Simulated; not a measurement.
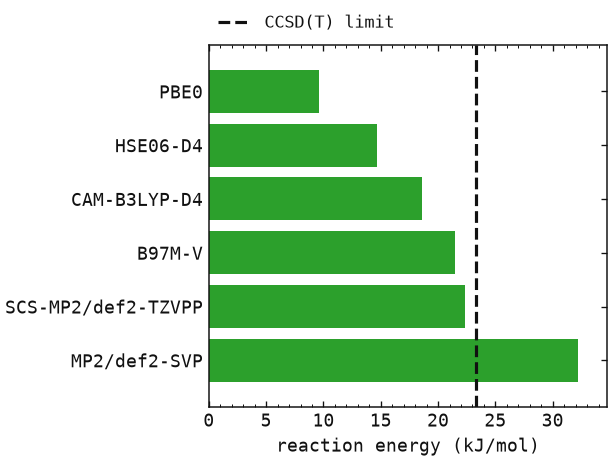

Electronic reaction energy of C₂H₁₀InN₃ (C[N](C)[In]([NH2])[NH2]) + CH₄ (C) → CH₇InN₂ ([CH3][In]([NH2])[NH2]) + C₂H₇N (CNC) (SMILES in brackets) at several levels (functionals in def2-TZVPP unless a basis is named), isolated molecules at PBE0-D4 triple-zeta geometries, minima by their frequencies, no zero-point or thermal terms. The line is frozen-core CCSD(T) at the basis limit (MP2 extrapolated from triple and quadruple zeta, plus CCSD(T) less MP2 in a smaller set). No dispersion term is added to PBE0. The distance of SCS-MP2/def2-TZVPP and MP2/def2-SVP to the limit includes basis error. Core potentials past Kr.

### What do zero-point energy and temperature add?

Zero-point change 5.3 kJ/mol; at 298.15 K and 1 bar the CCSD(T) limit plus thermal terms gives an enthalpy of reaction of 25.8 and a free energy of 15.3 kJ/mol (harmonic PBE0-D4 modes, ideal gas).

### Which level comes closest to the line (CCSD(T) limit), and which misses most?

Closest SCS-MP2/def2-TZVPP (22.3 kJ/mol), against 23.3 kJ/mol; farthest PBE0 (9.6 kJ/mol).

Caveats: outer-core shells are correlated without core-valence functions, which makes the correlated values less sure; spin-orbit coupling is left out, and with In it can shift these values; one conformer of each flexible molecule.
